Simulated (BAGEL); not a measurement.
**C2H2Cl2 (SMILES Cl/C=C\Cl): HF/3-21G (density fitting with qzvpp-jkfit)**

Aim: the vertical singlet–triplet gap of C2H2Cl2 at HF/3-21G (density fitting with qzvpp-jkfit), from 2 runs. 

The results are computed with BAGEL 1.2.2.

## 1. The system as given

C2H2Cl2: 6 atoms, total charge 0, spin state singlet. SMILES: `Cl/C=C\Cl`. The shape is that of a GFN2-xTB optimisation.

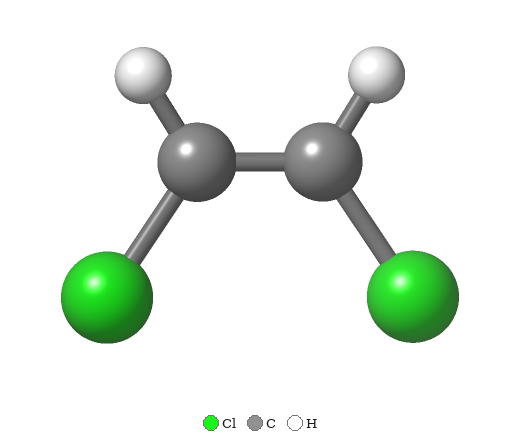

The structure, seen from a chosen angle (chlorine green, carbon grey, hydrogen white).

## 2. A single-point energy at HF/3-21G (density fitting with qzvpp-jkfit)

Contents of hf.json:

```json
{ "bagel": [

{
  "title": "molecule",
  "basis": "3-21g",
  "df_basis": "qzvpp-jkfit",
  "angstrom": "true",
  "geometry": [
    { "atom": "Cl", "xyz": [       0.687080,      -1.870970,      -0.448760 ] },
    { "atom": "C", "xyz": [       0.649690,      -0.212230,      -0.025650 ] },
    { "atom": "C", "xyz": [      -0.468110,       0.487250,       0.104060 ] },
    { "atom": "Cl", "xyz": [      -2.031290,      -0.169700,      -0.132560 ] },
    { "atom": "H", "xyz": [       1.618730,       0.233960,       0.131510 ] },
    { "atom": "H", "xyz": [      -0.456110,       1.531700,       0.371400 ] }
  ]
},

{
  "title": "hf"
},

{
  "title": "print",
  "file": "orbitals.molden",
  "orbitals": "true"
}

]}
```

Launch:

```console
$ BAGEL_NUM_THREADS=1 BAGEL hf.json > hf.out
```

Standard output:

```text
* using 1 threads per process

  ===============================================================
  ===============================================================

  *** Geometry ***

  { "atom" : "Cl", "xyz" : [      1.298393,     -3.535621,     -0.848033 ] },
  { "atom" : "C", "xyz" : [      1.227736,     -0.401057,     -0.048471 ] },
  { "atom" : "C", "xyz" : [     -0.884600,      0.920769,      0.196645 ] },
  { "atom" : "Cl", "xyz" : [     -3.838582,     -0.320687,     -0.250502 ] },
  { "atom" : "H", "xyz" : [      3.058956,      0.442120,      0.248518 ] },
  { "atom" : "H", "xyz" : [     -0.861923,      2.894494,      0.701844 ] },

  Number of auxiliary basis functions:      442

  Since a DF basis is specified, we compute 2- and 3-index integrals:
    o Being stored without compression. Storage requirement is 0.008 GB

  Number of basis functions:       48
  Number of electrons      :       48

    * METHOD: MOLECULE                             0.13

  *** RHF ***

  === Nuclear Repulsion ===
   186.7079849101

      * DIIS with orbital gradients will be used.

  === RHF iteration (3-21g) ===
      0       -990.96717654          0.01082010           0.03
      1       -991.00637308          0.00405899           0.02
      2       -991.01079034          0.00155512           0.02
      3       -991.01159886          0.00022228           0.02
      4       -991.01163134          0.00005711           0.02
      5       -991.01163390          0.00001543           0.02
      6       -991.01163404          0.00000261           0.03
      7       -991.01163404          0.00000039           0.03
      8       -991.01163404          0.00000016           0.03
      9       -991.01163404          0.00000005           0.02
     10       -991.01163404          0.00000001           0.03
     11       -991.01163404          0.00000000           0.03
    * SCF iteration converged.

    * Permanent dipole moment:
           (   -0.576113,    -0.874661,    -0.249124) a.u.

    * METHOD: HF                                   0.38

    * METHOD: PRINT                                0.00

  ===============================================================
```

Wall time 0.68 s (1 thread of Intel Xeon at 2.60GHz (Ice Lake), shared host); peak memory 0.082 GiB.

## 3. The triplet at the same level

Contents of input.json:

```json
{ "bagel" : [

{
  "title" : "molecule",
  "basis" : "3-21g",
  "df_basis" : "qzvpp-jkfit",
  "angstrom" : true,
  "geometry" : [
    { "atom" : "Cl", "xyz" : [    0.687080,   -1.870970,   -0.448760 ] },
    { "atom" : "C", "xyz" : [    0.649690,   -0.212230,   -0.025650 ] },
    { "atom" : "C", "xyz" : [   -0.468110,    0.487250,    0.104060 ] },
    { "atom" : "Cl", "xyz" : [   -2.031290,   -0.169700,   -0.132560 ] },
    { "atom" : "H", "xyz" : [    1.618730,    0.233960,    0.131510 ] },
    { "atom" : "H", "xyz" : [   -0.456110,    1.531700,    0.371400 ] }
  ]
},
{ "title" : "uhf", "nopen" : 2 },
{ "title" : "print", "file" : "orbitals.molden", "orbitals" : true }

]}
```

Launch:

```console
$ BAGEL_NUM_THREADS=1 BAGEL input.json > input.out
```

Standard output:

```text
* using 1 threads per process

  ===============================================================
  ===============================================================

  *** Geometry ***

  { "atom" : "Cl", "xyz" : [      1.298393,     -3.535621,     -0.848033 ] },
  { "atom" : "C", "xyz" : [      1.227736,     -0.401057,     -0.048471 ] },
  { "atom" : "C", "xyz" : [     -0.884600,      0.920769,      0.196645 ] },
  { "atom" : "Cl", "xyz" : [     -3.838582,     -0.320687,     -0.250502 ] },
  { "atom" : "H", "xyz" : [      3.058956,      0.442120,      0.248518 ] },
  { "atom" : "H", "xyz" : [     -0.861923,      2.894494,      0.701844 ] },

  Number of auxiliary basis functions:      442

  Since a DF basis is specified, we compute 2- and 3-index integrals:
    o Being stored without compression. Storage requirement is 0.008 GB

  Number of basis functions:       48
  Number of electrons      :       48

    * METHOD: MOLECULE                             0.13

  *** Open-shell HF ***

  === Nuclear Repulsion ===
   186.7079849101

      * DIIS with orbital gradients will be used.

  === UHF iteration (3-21g) ===
      0       -990.83223289          0.01962497           0.05
      1       -990.87498480          0.00674364           0.05
      2       -990.88245163          0.00326135           0.05
      3       -990.88474815          0.00173595           0.05
      4       -990.88613534          0.00064689           0.05
      5       -990.88643674          0.00008617           0.05
      6       -990.88645038          0.00001472           0.05
      7       -990.88645352          0.00000580           0.05
      8       -990.88645519          0.00000296           0.05
      9       -990.88645584          0.00000130           0.05
     10       -990.88645592          0.00000035           0.05
     11       -990.88645592          0.00000016           0.05
     12       -990.88645592          0.00000009           0.05
     13       -990.88645592          0.00000003           0.05
     14       -990.88645592          0.00000001           0.05
     15       -990.88645592          0.00000001           0.05
    * SCF iteration converged.

    * S^2 (UHF) is 2.0267

    * Permanent dipole moment:
           (   -0.549990,    -0.834897,    -0.237791) a.u.

    * METHOD: UHF                                  0.93

    * METHOD: PRINT                                0.00

  ===============================================================
```

Wall time 1.2 s (1 thread of Intel Xeon at 2.60GHz (Ice Lake), shared host); peak memory 0.082 GiB.

## 4. Results

At HF/3-21G (density fitting with qzvpp-jkfit):

```
                                        quantity          value
                           singlet: total energy  -991.01163 Eh
                          singlet: dipole moment         2.74 D
                            singlet: HOMO energy      -10.22 eV
                            singlet: LUMO energy        3.71 eV
                          singlet: HOMO–LUMO gap       13.93 eV
                           triplet: total energy  -990.88646 Eh
                          triplet: dipole moment         2.61 D
                                   triplet: ⟨S²⟩          2.027
vertical energy of the triplet above the singlet       3.406 eV
```

What this shows: At this shape the triplet lies 3.41 eV (329 kJ/mol) above the singlet.
